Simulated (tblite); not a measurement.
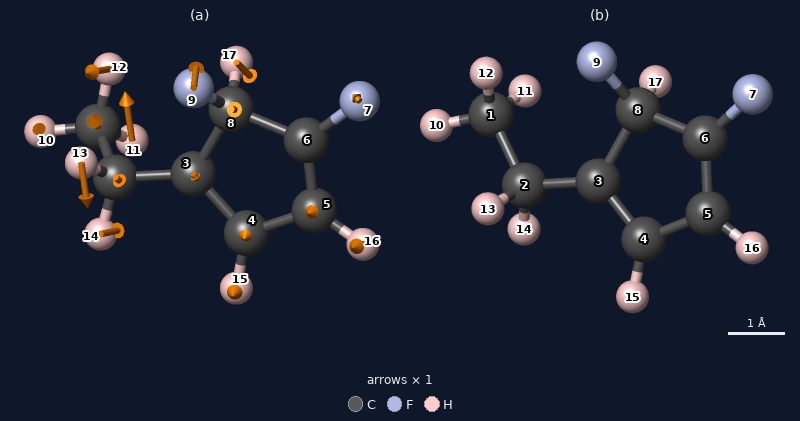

The structure of C$_{7}$H$_{8}$F$_{2}$ (charge +1, multiplicity 2) before (left) and after (right) a relaxation, at one scale. The orange arrows give the displacements, at their true length.

A ball-and-stick model, seen at a tilt.

Theory: GFN2-xTB geometry optimisation, gas phase (tblite 0.8.0). 

Describe what moved and what it gained.

Answer. The energy falls by 8.39 kcal/mol in 116 geometry steps. The largest move after the best rigid fit is that of H11, 1.02 Å. By element the largest moves are H 1.02 Å, F 0.95 Å, C 0.45 Å. Near-neighbour distances that change, for instance: C3–C4 1.442 → 1.387 Å, C6–F7 1.343 → 1.294 Å, C5–C6 1.342 → 1.372 Å, C2–H13 1.077 → 1.106 Å. Bond angles that change, for instance: C1–C2–C3 112.2° → 117.5°, H13–C2–H14 106.8° → 101.7°, C5–C6–F7 123.6° → 127.4°. Among other motions, torsion angles change about C2–C3 by about 50°. Cost: 0.78 s on 1 thread of Arm Neoverse V1, with other jobs on the host.
